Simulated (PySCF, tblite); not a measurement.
# C₅H₁₄GeO: geometry, infrared bands and NMR shifts

Wanted: the infrared bands and NMR shifts of C₅H₁₄GeO (`C[CH2][Ge@@H]([CH3])[CH2]CO`), by calculation.

Computed with tblite 0.8.0 and PySCF 2.14.0, with density-fitted response routines of our own, on a single molecule in the gas phase. Atoms count from 0, in the outputs and in this text.

### 1 The starting structure

21 atoms, charge 0, multiplicity 1; geometry from: force field or distance geometry start.

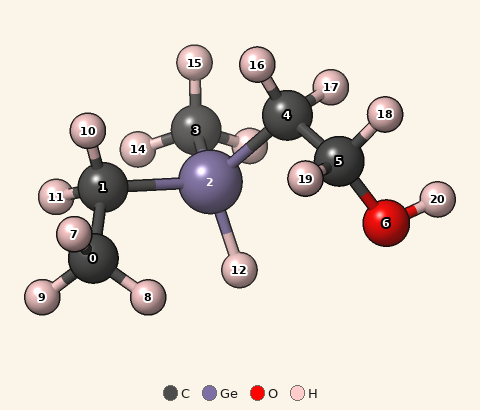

The starting geometry (carbon dark grey, germanium purple, oxygen red, hydrogen pink), atoms numbered; sticks join atoms by distance.

### 2 Geometry optimisation with GFN2-xTB

The job: settings as JSON, then the geometry in Å.

```
{"job": {"kind": "relax", "xc": "GFN2-xTB", "basis": "xTB"}, "charge": 0, "multiplicity": 1}
C     -1.986200    -1.800400     0.087100
C     -1.806400    -0.348600     0.488900
Ge    -0.262200     0.478100    -0.328300
C     -0.680100     2.408800    -0.492000
C      1.350500     0.386300     0.694800
C      2.218100    -0.790300     0.360500
O      2.653300    -0.844600    -0.953900
H     -2.008700    -2.423300     1.003600
H     -1.233300    -2.150600    -0.642200
H     -2.986200    -1.897100    -0.394000
H     -1.754500    -0.306700     1.591200
H     -2.733000     0.177700     0.160100
H     -0.131200    -0.088900    -1.754600
H     -0.012400     2.826100    -1.258600
H     -1.746900     2.531000    -0.716700
H     -0.450600     2.835600     0.521000
H      1.143600     0.375700     1.775600
H      1.970100     1.305400     0.489100
H      3.164200    -0.631700     0.973500
H      1.819800    -1.744200     0.755000
H      3.463200    -0.281200    -1.051200
```

Run with:

```
$ OMP_NUM_THREADS=1 python probes_run.py task.json out
```

This one command runs all jobs of the session in turn.

The program printed:

```text
step      E/eV     max force
  0    -647.06203    3.061
  1    -647.33295    0.905
  2    -647.42430    1.055
  3    -647.48745    0.749
  4    -647.53959    0.624
  5    -647.56862    0.390
  6    -647.58557    0.325
  7    -647.59583    0.264
  8    -647.60472    0.317
  9    -647.61173    0.269
 10    -647.61699    0.172
 11    -647.62115    0.181
 12    -647.62524    0.186
 13    -647.62995    0.247
 14    -647.63508    0.219
 15    -647.64006    0.185
 16    -647.64440    0.165
 17    -647.64795    0.139
 18    -647.65092    0.131
 19    -647.65358    0.125
 20    -647.65608    0.138
 21    -647.65864    0.141
 22    -647.66154    0.167
 23    -647.66478    0.150
 24    -647.66784    0.142
 25    -647.67011    0.110
 26    -647.67157    0.090
 27    -647.67238    0.191
 28    -647.67370    0.093
 29    -647.67474    0.119
 30    -647.67586    0.091
 31    -647.67647    0.071
 32    -647.67741    0.067
 33    -647.67819    0.083
 34    -647.67900    0.076
 35    -647.67986    0.074
 36    -647.68100    0.084
 37    -647.68222    0.103
 38    -647.68324    0.100
 39    -647.68404    0.078
 40    -647.68489    0.065
 41    -647.68597    0.108
 42    -647.68730    0.159
 43    -647.68879    0.160
 44    -647.69004    0.095
 45    -647.69079    0.050
 46    -647.69132    0.062
 47    -647.69179    0.065
 48    -647.69226    0.059
 49    -647.69286    0.059
 50    -647.69362    0.062
 51    -647.69444    0.093
 52    -647.69532    0.090
 53    -647.69627    0.073
 54    -647.69710    0.064
 55    -647.69778    0.070
 56    -647.69839    0.069
 57    -647.69898    0.054
 58    -647.69959    0.054
 59    -647.70015    0.048
 60    -647.70054    0.044
 61    -647.70080    0.040
 62    -647.70105    0.040
 63    -647.70133    0.041
 64    -647.70164    0.059
 65    -647.70205    0.057
 66    -647.70263    0.073
 67    -647.70347    0.090
 68    -647.70479    0.100
 69    -647.70661    0.127
 70    -647.70842    0.106
 71    -647.71007    0.095
 72    -647.71250    0.103
 73    -647.71464    0.141
 74    -647.71726    0.196
 75    -647.71943    0.136
 76    -647.72283    0.105
 77    -647.72453    0.142
 78    -647.72661    0.140
 79    -647.72785    0.157
 80    -647.72847    0.125
 81    -647.72966    0.073
 82    -647.73040    0.061
 83    -647.73129    0.074
 84    -647.73216    0.072
 85    -647.73343    0.064
 86    -647.73475    0.062
 87    -647.73599    0.094
 88    -647.73686    0.097
 89    -647.73808    0.090
 90    -647.73968    0.078
 91    -647.74106    0.078
 92    -647.74253    0.087
 93    -647.74398    0.084
 94    -647.74558    0.090
 95    -647.74760    0.104
 96    -647.75039    0.161
 97    -647.75355    0.179
 98    -647.75585    0.169
 99    -647.75880    0.119
100    -647.76100    0.112
101    -647.76340    0.120
102    -647.76607    0.112
103    -647.76879    0.100
104    -647.77067    0.091
105    -647.77213    0.094
106    -647.77340    0.098
107    -647.77493    0.079
108    -647.77646    0.071
109    -647.77785    0.085
110    -647.77903    0.087
111    -647.78087    0.083
112    -647.78262    0.081
113    -647.78426    0.095
114    -647.78617    0.130
115    -647.78878    0.153
116    -647.79244    0.120
117    -647.79542    0.104
118    -647.79753    0.106
119    -647.79907    0.124
120    -647.80096    0.096
121    -647.80300    0.090
122    -647.80466    0.094
123    -647.80591    0.071
124    -647.80742    0.122
125    -647.80927    0.112
126    -647.81143    0.086
127    -647.81334    0.098
128    -647.81507    0.083
129    -647.81659    0.100
130    -647.81817    0.097
131    -647.82015    0.089
132    -647.82301    0.113
133    -647.82572    0.106
134    -647.82752    0.075
135    -647.82879    0.106
136    -647.82981    0.074
137    -647.83074    0.064
138    -647.83160    0.054
139    -647.83227    0.067
140    -647.83297    0.057
141    -647.83365    0.059
142    -647.83427    0.050
143    -647.83469    0.043
144    -647.83496    0.037
145    -647.83518    0.031
146    -647.83544    0.033
147    -647.83580    0.047
148    -647.83606    0.041
149    -647.83634    0.039
150    -647.83657    0.035
151    -647.83681    0.033
152    -647.83707    0.048
153    -647.83739    0.048
154    -647.83774    0.040
155    -647.83807    0.037
156    -647.83831    0.039
157    -647.83849    0.036
158    -647.83864    0.029
159    -647.83879    0.031
160    -647.83892    0.027
161    -647.83902    0.020
162    -647.83910    0.020
163    -647.83917    0.019
164    -647.83924    0.023
165    -647.83932    0.023
166    -647.83942    0.021
167    -647.83953    0.028
168    -647.83965    0.023
169    -647.83977    0.035
170    -647.83990    0.034
171    -647.84004    0.035
172    -647.84020    0.042
173    -647.84040    0.040
174    -647.84068    0.064
175    -647.84106    0.067
176    -647.84159    0.075
177    -647.84218    0.079
178    -647.84276    0.074
179    -647.84323    0.095
180    -647.84395    0.067
181    -647.84469    0.074
182    -647.84560    0.085
183    -647.84671    0.103
184    -647.84797    0.130
185    -647.84849    0.200
186    -647.85106    0.107
187    -647.85216    0.069
188    -647.85315    0.072
189    -647.85356    0.050
190    -647.85391    0.051
191    -647.85458    0.056
192    -647.85514    0.074
193    -647.85588    0.064
194    -647.85669    0.066
195    -647.85767    0.069
196    -647.85883    0.135
197    -647.86035    0.186
198    -647.85873    0.217
199    -647.86233    0.126
200    -647.86307    0.077
201    -647.86384    0.043
202    -647.86447    0.069
203    -647.86506    0.057
204    -647.86611    0.092
205    -647.86703    0.091
206    -647.86781    0.066
207    -647.86839    0.075
208    -647.86920    0.052
209    -647.86994    0.058
210    -647.87039    0.040
211    -647.87074    0.032
212    -647.87105    0.038
213    -647.87124    0.043
214    -647.87137    0.026
215    -647.87150    0.024
216    -647.87162    0.026
217    -647.87169    0.024
218    -647.87173    0.023
219    -647.87178    0.020
220    -647.87184    0.018
221    -647.87191    0.020
222    -647.87199    0.019
223    -647.87208    0.021
224    -647.87216    0.019
225    -647.87223    0.016
226    -647.87229    0.020
227    -647.87234    0.019
228    -647.87238    0.017
229    -647.87242    0.013
230    -647.87246    0.011
231    -647.87250    0.016
232    -647.87254    0.019
233    -647.87258    0.018
234    -647.87263    0.019
235    -647.87267    0.014
236    -647.87271    0.019
237    -647.87275    0.020
238    -647.87280    0.017
239    -647.87285    0.016
240    -647.87290    0.014
241    -647.87293    0.015
242    -647.87296    0.012
243    -647.87299    0.007
```

Along the way: (not every step is listed)

| step | energy from step 0 (eV) | largest force (eV/Å) |
| --- | --- | --- |
| 0 | 0.0000 | 3.0611 |
| 1 | -0.2709 | 0.9051 |
| 2 | -0.3623 | 1.0547 |
| 3 | -0.4254 | 0.7493 |
| 4 | -0.4776 | 0.6240 |
| 5 | -0.5066 | 0.3902 |
| 6 | -0.5235 | 0.3253 |
| 7 | -0.5338 | 0.2644 |
| 8 | -0.5427 | 0.3169 |
| 31 | -0.6144 | 0.0708 |
| 54 | -0.6351 | 0.0642 |
| 77 | -0.6625 | 0.1416 |
| 100 | -0.6990 | 0.1120 |
| 123 | -0.7439 | 0.0713 |
| 146 | -0.7734 | 0.0331 |
| 169 | -0.7777 | 0.0347 |
| 192 | -0.7931 | 0.0743 |
| 215 | -0.8095 | 0.0241 |
| 238 | -0.8108 | 0.0165 |
| 239 | -0.8108 | 0.0158 |
| 240 | -0.8109 | 0.0143 |
| 241 | -0.8109 | 0.0153 |
| 242 | -0.8109 | 0.0118 |
| 243 | -0.8110 | 0.0075 |

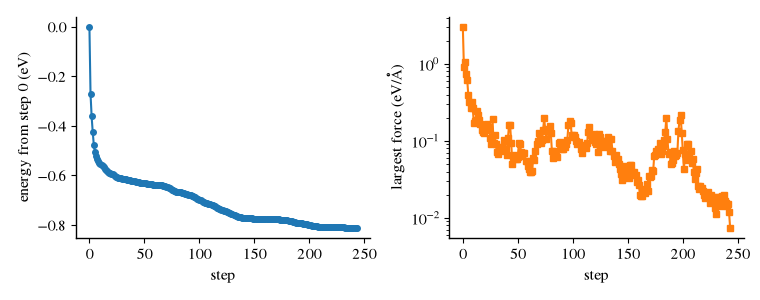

Energy and force, step by step.

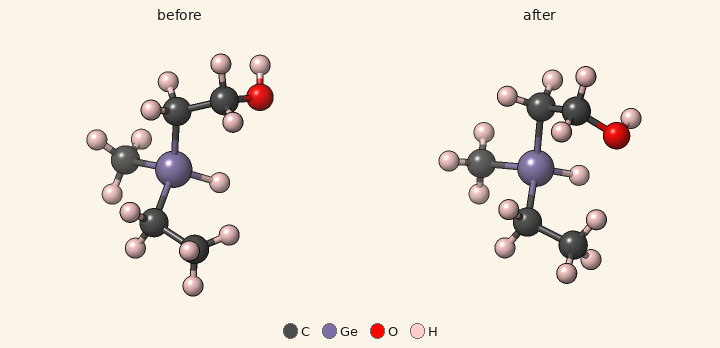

The geometry before (left) and after (right).

Close pairs (by a distance rule), those that changed most:

| bond | before (Å) | after (Å) | change (Å) |
| --- | --- | --- | --- |
| Ge2–C4 | 1.912 | 2.003 | +0.091 |
| C1–Ge2 | 1.933 | 1.994 | +0.062 |
| C5–H18 | 1.138 | 1.100 | -0.038 |
| C3–H15 | 1.123 | 1.086 | -0.036 |
| C4–H17 | 1.127 | 1.092 | -0.035 |
| O6–H20 | 0.991 | 0.964 | -0.028 |
| C0–H9 | 1.114 | 1.089 | -0.024 |
| C5–O6 | 1.386 | 1.410 | +0.024 |

The final coordinates are the input of the step that follows.

### 3 Infrared spectrum with GFN2-xTB

The job: settings as JSON, then the geometry in Å.

```
{"job": {"kind": "ir", "xc": "GFN2-xTB", "basis": "xTB"}, "charge": 0, "multiplicity": 1}
C     -1.623266    -1.858573    -0.255796
C     -1.581650    -0.469435     0.364025
Ge    -0.173848     0.715264    -0.405369
C     -0.766637     2.607488    -0.357759
C      1.552789     0.606262     0.604881
C      1.932984    -0.847277     0.832287
O      1.729670    -1.612383    -0.334485
H     -0.659850    -2.350522    -0.156191
H     -1.856736    -1.790482    -1.316259
H     -2.382881    -2.474134     0.224881
H     -1.411126    -0.548638     1.439148
H     -2.549951     0.017703     0.235059
H      0.081861     0.350871    -1.857145
H      0.021369     3.273235    -0.696985
H     -1.632743     2.759222    -0.994270
H     -1.038905     2.896610     0.653528
H      1.467803     1.122757     1.560424
H      2.334407     1.111406     0.033618
H      2.972860    -0.942641     1.179208
H      1.278438    -1.292879     1.584051
H      2.296493    -1.256909    -1.027915
```

The program printed:

```text
mode    cm-1     km/mol
  1      53.8      1.14
  2      71.3      0.61
  3     109.9      2.65
  4     114.0      2.35
  5     120.1      0.16
  6     131.4      1.76
  7     148.9      2.10
  8     207.1      6.31
  9     237.7      4.44
 10     265.3      8.24
 11     386.9    142.42
 12     447.1     46.93
 13     532.5     15.00
 14     576.6     54.26
 15     581.8     66.51
 16     607.0     67.57
 17     629.8     74.58
 18     720.2     31.07
 19     776.8     81.68
 20     779.4    121.89
 21     811.3    117.38
 22     940.3     30.91
 23     973.0     24.37
 24     978.2      3.92
 25    1011.6      6.75
 26    1074.4     11.76
 27    1083.0     21.46
 28    1101.3     69.70
 29    1175.2     27.78
 30    1235.8      3.90
 31    1258.6      3.11
 32    1261.0      3.55
 33    1304.4     17.81
 34    1329.2      3.61
 35    1348.0     49.71
 36    1416.4      1.40
 37    1461.4      0.31
 38    1466.6      0.03
 39    1469.9      0.30
 40    1472.6      0.12
 41    1489.3      0.40
 42    1499.7      2.61
 43    1504.2      2.46
 44    1887.3    454.46
 45    2862.5    113.06
 46    2947.5     48.68
 47    2950.9     36.85
 48    2963.3     38.00
 49    2979.3     24.86
 50    2985.5     53.04
 51    3004.6     68.96
 52    3020.1     28.70
 53    3024.4     43.03
 54    3026.1     37.67
 55    3032.0     26.00
 56    3053.2     14.19
 57    3542.9      8.37
```

The strongest bands and the atoms that carry them (share of the mass-weighted mode):

| cm⁻¹ | km/mol | atoms |
| --- | --- | --- |
| 387 | 142.4 | H20 78 % |
| 630 | 74.6 | H12 68 % |
| 777 | 81.7 | H13 29 %, H14 28 %, C3 14 % |
| 779 | 121.9 | C4 23 %, H12 21 %, H16 20 %, H17 11 % |
| 811 | 117.4 | H15 33 %, H12 25 %, C3 16 %, H14 14 % |
| 1101 | 69.7 | C5 43 %, O6 24 %, C4 14 %, H19 13 % |
| 1887 | 454.5 | H12 98 % |
| 2862 | 113.1 | H18 93 % |

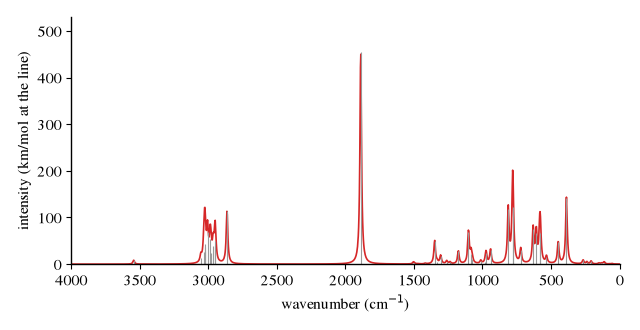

The infrared spectrum from these modes, unscaled. Lines are broadened to a width of 14 cm⁻¹ (Lorentzian).

### 4 NMR shieldings: PBE0/pcSseg-1

The job, as its differences from that of step 3:

```diff
@@ -1,2 +1,2 @@
-{"job": {"kind": "ir", "xc": "GFN2-xTB", "basis": "xTB"}, "charge": 0, "multiplicity": 1}
+{"job": {"kind": "nmr", "xc": "PBE0", "basis": "pcSseg-1"}, "charge": 0, "multiplicity": 1}
 C     -1.623266    -1.858573    -0.255796
```

Level: GIAO PBE0/pcSseg-1 NMR shielding, non-relativistic, gas phase.

The program printed:

```text
coarse grid: 73104 points
cycle   1  E = -2350.1968539165  dE = -2.663e-01  |g| = 1.103e+00  |ddm| = 3.924e+00
cycle   2  E = -2350.1040966344  dE =  9.276e-02  |g| = 1.279e+00  |ddm| = 1.520e+00
cycle   3  E = -2350.3433902409  dE = -2.393e-01  |g| = 1.422e-01  |ddm| = 9.970e-01
cycle   4  E = -2350.3462980598  dE = -2.908e-03  |g| = 6.280e-02  |ddm| = 1.297e-01
cycle   5  E = -2350.3469412185  dE = -6.432e-04  |g| = 6.844e-03  |ddm| = 4.687e-02
cycle   6  E = -2350.3469511338  dE = -9.915e-06  |g| = 1.733e-03  |ddm| = 8.553e-03
final grid: 155496 points
cycle   7  E = -2350.3469421181  dE =  4.176e-08  |g| = 1.997e-03  |ddm| = 4.164e-03
cycle   8  E = -2350.3469416916  dE =  4.265e-07  |g| = 2.544e-03  |ddm| = 3.972e-03
cycle   9  E = -2350.3469430632  dE = -1.372e-06  |g| = 2.029e-04  |ddm| = 2.052e-03
cycle  10  E = -2350.3469430717  dE = -8.482e-09  |g| = 4.258e-05  |ddm| = 2.043e-04
cycle  11  E = -2350.3469430720  dE = -3.001e-10  |g| = 4.226e-06  |ddm| = 3.119e-05
converged SCF energy = -2350.3469430720

GIAO shielding tensors (ppm)
atom      isotropic    diamagn.    paramagn.     s11        s22        s33       span
  0 C      173.601     246.503     -72.901    163.074    170.452    187.278     24.204
  1 C      176.407     251.343     -74.936    166.127    175.112    187.982     21.854
  2 Ge    1393.370    2757.185   -1363.815   1332.054   1368.776   1479.281    147.228
  3 C      190.254     250.696     -60.443    183.938    191.476    195.347     11.409
  4 C      160.296     254.651     -94.356    135.175    162.498    183.213     48.038
  5 C      123.548     242.371    -118.823     93.150    116.185    161.309     68.158
  6 O      266.799     392.400    -125.601    239.713    279.379    281.305     41.592
  7 H       29.882      30.470      -0.588     23.102     31.251     35.294     12.191
  8 H       30.699      30.181       0.518     26.070     28.914     37.113     11.043
  9 H       30.410      28.103       2.306     25.026     27.276     38.927     13.901
 10 H       30.713      33.003      -2.289     26.386     29.236     36.519     10.133
 11 H       30.833      32.006      -1.173     24.591     30.337     37.570     12.979
 12 H       27.410      32.146      -4.735     21.469     23.247     37.515     16.046
 13 H       31.694      30.302       1.392     26.008     28.889     40.184     14.175
 14 H       31.528      30.208       1.320     26.096     28.498     39.991     13.895
 15 H       31.653      30.961       0.691     26.657     29.077     39.225     12.568
 16 H       30.640      32.887      -2.247     25.736     29.118     37.065     11.329
 17 H       30.383      32.876      -2.493     25.741     28.928     36.480     10.739
 18 H       27.330      27.922      -0.592     21.753     26.519     33.717     11.964
 19 H       27.993      30.466      -2.472     25.023     26.531     32.426      7.403
 20 H       31.318      33.175      -1.857     24.723     27.938     41.294     16.572
```

Run time: 97 s. Hardware: 1 thread of Arm Neoverse N1, shared host; peak memory 1.1 GiB.

The references, computed at this level on geometries of the same kind, shield at (ppm): 1H TMS 31.72, 13C TMS 186.9, 17O H2O 336.1, 73Ge GeMe4 1331. Their shielding less the atom's gives the shift. The references are single molecules in the gas phase, so shifts against H2O, NH3, PH3, H3PO4 or CFCl3 are not on the usual liquid scales and can be off by tens of ppm. Atoms listed in one row are averaged.

| atoms | environment | σ (ppm) | δ (ppm) |
| --- | --- | --- | --- |
| C5 | sp3 CH2 bonded to O | 123.5 | 63.4 |
| C4 | sp3 CH2 bonded to Ge | 160.3 | 26.6 |
| C0 | methyl carbon | 173.6 | 13.3 |
| C1 | sp3 CH2 bonded to Ge | 176.4 | 10.5 |
| C3 | methyl carbon bonded to Ge | 190.3 | -3.3 |
| H18 | hydrogen on an sp3 CH2 bonded to O | 27.33 | 4.39 |
| H12 | hydrogen on a germanium bonded to 3 C | 27.41 | 4.31 |
| H19 | hydrogen on an sp3 CH2 bonded to O | 27.99 | 3.72 |
| H7, H8, H9 | hydrogen on a methyl carbon | 30.33 | 1.39 |
| H17 | hydrogen on an sp3 CH2 bonded to Ge | 30.38 | 1.33 |
| H16 | hydrogen on an sp3 CH2 bonded to Ge | 30.64 | 1.08 |
| H10 | hydrogen on an sp3 CH2 bonded to Ge | 30.71 | 1.00 |
| H11 | hydrogen on an sp3 CH2 bonded to Ge | 30.83 | 0.88 |
| H20 | hydrogen on an alcohol oxygen | 31.32 | 0.40 |
| H13, H14, H15 | hydrogen on a methyl carbon bonded to Ge | 31.62 | 0.09 |
| Ge2 | germanium bonded to 3 C, H | 1393 | -62 |
| O6 | alcohol oxygen | 266.8 | 69.3 |

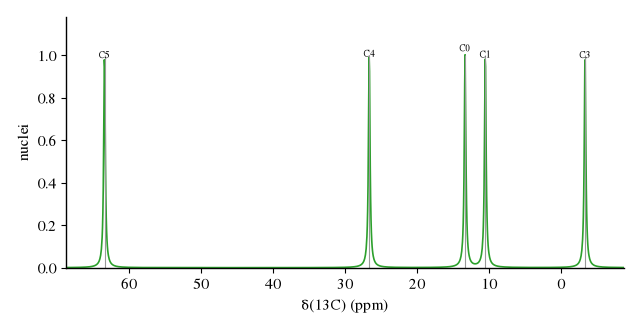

13C lines at the computed shifts, without couplings. Lines are broadened to a width of 0.27 ppm (Lorentzian).

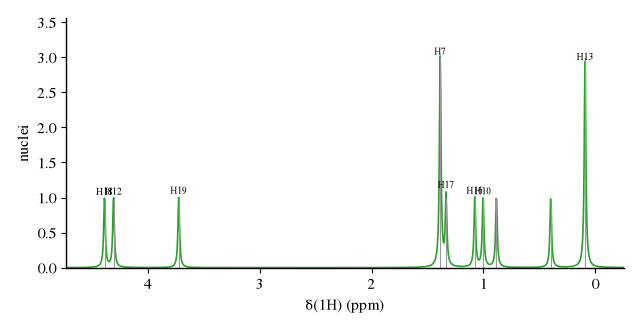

1H lines at the computed shifts, without couplings. Lines are broadened to a width of 0.02 ppm (Lorentzian).

The run also stored atomic charges by several schemes (e):

| atoms | Mulliken | IAO | Hirshfeld | ESP fit |
| --- | --- | --- | --- | --- |
| C0 | -0.27 | -0.41 | -0.13 | -0.20 |
| C1 | -0.53 | -0.49 | -0.15 | 0.02 |
| Ge2 | 0.55 | 0.77 | 0.37 | 0.64 |
| C3 | -0.54 | -0.68 | -0.21 | -0.76 |
| C4 | -0.54 | -0.52 | -0.16 | -0.47 |
| C5 | 0.07 | -0.04 | 0.00 | 0.20 |
| O6 | -0.45 | -0.54 | -0.20 | -0.66 |

IAO charges:

C0 -0.41; C1 -0.49; Ge2 0.77; C3 -0.68; C4 -0.52; C5 -0.04; O6 -0.54; H7 0.15; H8 0.14; H9 0.14; H10 0.14; H11 0.14; H12 -0.11; H13 0.15; H14 0.15; H15 0.15; H16 0.14; H17 0.13; H18 0.12; H19 0.14; H20 0.35

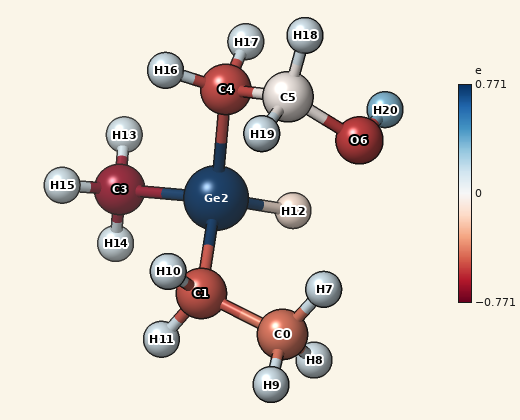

IAO charges, as colours on the atoms.

Mayer bond orders: C0–C1 1.04, C1–Ge2 0.95, Ge2–C3 1.02, Ge2–C4 0.91, C4–C5 1.02, C5–O6 0.93.

The fields below are evaluated on a grid from the run's orbitals.

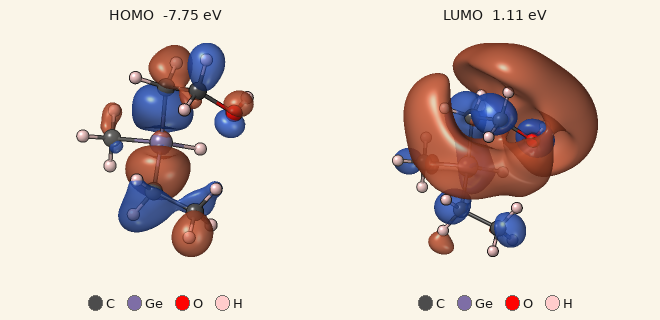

Frontier orbitals at PBE0/pcSseg-1; each surface holds 70 % of the orbital's density, blue and red mark the sign.

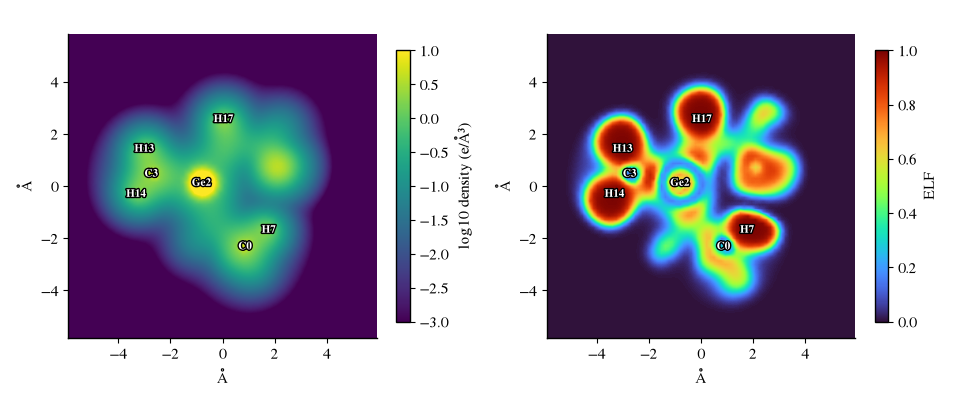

Density (left) and ELF (right) in a plane through or near 7 of the atoms.

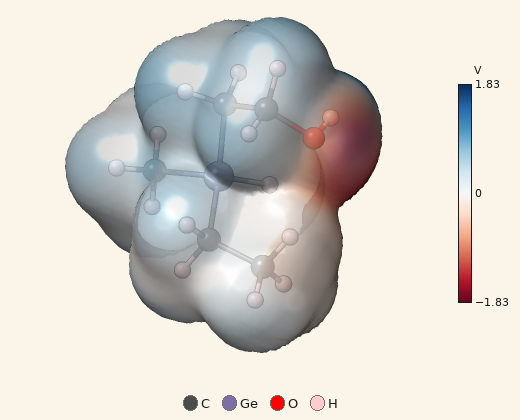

The potential that a unit positive charge feels on the 0.002 e/bohr³ surface, from -1.40 V near O6 to 1.83 V near H20.

### 5 Summary of results

| quantity | value |
| --- | --- |
| strongest single infrared mode (GFN2-xTB) | 1887 cm⁻¹, 454 km/mol |
| zero-point energy (GFN2-xTB) | 110.7 kcal/mol |
| 13C shifts against TMS (PBE0/pcSseg-1) | 63.4, 26.6, 13.3, 10.5, -3.3 ppm |
| 1H shifts against TMS (PBE0/pcSseg-1, means over atoms taken as alike) | 4.39, 4.31, 3.72, 1.39, 1.33, 1.08, 1.00, 0.88, 0.40, 0.09 ppm |
| 73Ge shifts against GeMe4 (PBE0/pcSseg-1) | -62 ppm |
| 17O shifts against H2O (PBE0/pcSseg-1) | 69.3 ppm |
| surface potential, least and greatest | -1.40 V and 1.83 V |

What this shows: The optimisation took 243 steps and gained 0.811 eV; among the close pairs (by a distance rule), Ge2–C4 changed most, from 1.912 to 2.003 Å. No mode is imaginary among the 57: a minimum at this level. The strongest single mode, at 1887 cm⁻¹, moves mainly H12. GFN2-xTB is a fitted tight-binding method: band positions and strengths are rough. Its intensities can rank the bands wrongly. The most deshielded carbon is C5 (sp3 CH2 bonded to O), at 63.4 ppm: deshielded by the electronegative neighbour. At PBE0/pcSseg-1: The widest tensor belongs to Ge2: span 147 ppm, with a paramagnetic part of -1364 ppm. Spin-orbit coupling is left out, which matters for shieldings and couplings at and beside the heavy atoms.
